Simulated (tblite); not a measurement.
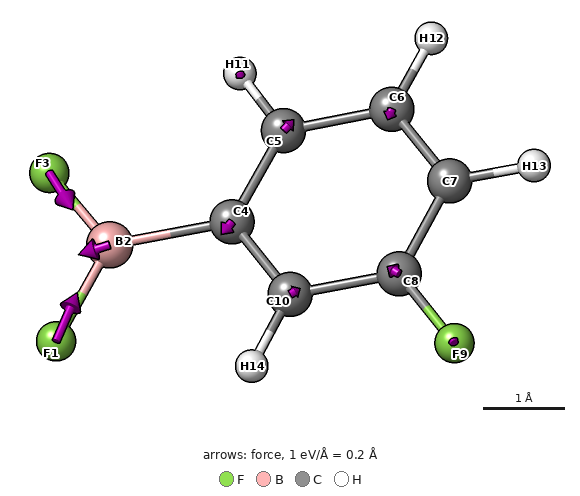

Starting geometry of C₆H₄BF₃ with the computed forces as purple arrows. The picture is a ball-and-stick view, seen from a free direction.

These are results of GFN2-xTB geometry optimisation, gas phase in tblite 0.8.0, not measurements. 

**What follows when this structure is relaxed?**

It isn't relaxed: the largest force vector, on F1, is 3.66 eV/Å. The final displacements follow the starting forces only in part (cosine between the two patterns 0.85). F1 moves most after the best rigid fit: 0.14 Å. By element the largest moves are F 0.14 Å, C 0.04 Å, H 0.03 Å, B 0.02 Å. Near-neighbour distances that change, for instance: F1–B2 1.458 → 1.318 Å, B2–F3 1.437 → 1.319 Å, B2–C4 1.574 → 1.556 Å, C4–C10 1.416 → 1.398 Å. Bond angles that change, for instance: F1–B2–F3 118.6° → 114.2°, F1–B2–C4 120.4° → 123.0°, C7–C8–C10 119.9° → 122.1°. Over 14 geometry steps the energy falls by 0.629 eV.

Cost: the GFN2-xTB geometry optimisation behind this (14 atoms in its input) took 0.09 s of wall time on one thread of Arm Neoverse V1, with a peak memory of 0.18 GiB. The host was shared with other jobs, which can slow a run.
